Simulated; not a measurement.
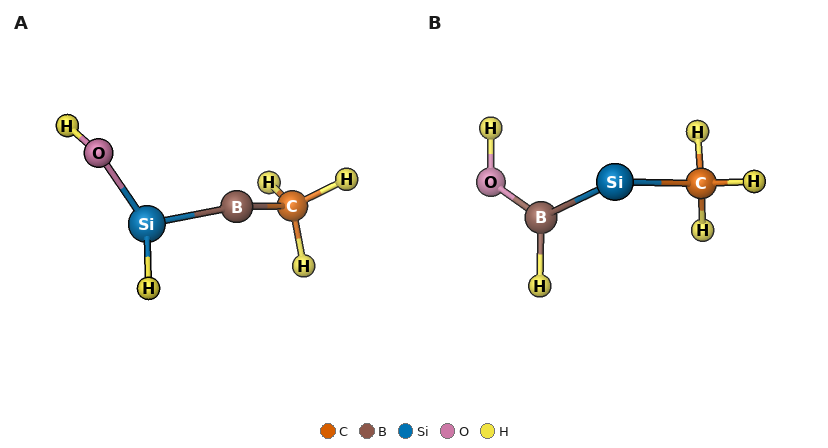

2 stationary structures of one formula. Geometries: PBE0-D4/def2-TZVP. Electronic energies: B3LYP-D4/def2-TZVPP, without zero-point energy. No frequency run is at hand to confirm each as a minimum. Each is one conformer, not always the lowest.

Question: Which is lowest in energy, and by how much?

Answer: B is lowest; A lies 0.773 eV above it.

Give E(B) − E(A) in eV at these levels too: ωB97M-V/def2-TZVPP; PBE-D4/def2-TZVPP; RHF-CCSD(T) (frozen core)/def2-TZVPP; B3LYP-D4/def2-TZVPP; PBE0-D4/def2-TZVPP; PBE0-D4/def2-TZVP; r2SCAN-D4/def2-TZVPP.

| level | E(B) − E(A) (eV) |
| --- | --- |
| ωB97M-V/def2-TZVPP | −0.883 |
| PBE-D4/def2-TZVPP | −0.737 |
| RHF-CCSD(T) (frozen core)/def2-TZVPP | −0.769 |
| B3LYP-D4/def2-TZVPP | −0.773 |
| PBE0-D4/def2-TZVPP | −0.775 |
| PBE0-D4/def2-TZVP | −0.778 |
| r2SCAN-D4/def2-TZVPP | −0.622 |

Cost: 14 timed runs behind this (inputs of 9 atoms) took 1.6 to 60 s of wall time each (median 2.7 s), on 2 threads of Intel Xeon Platinum 8488C. The hosts were shared with other jobs. The program was a development build.
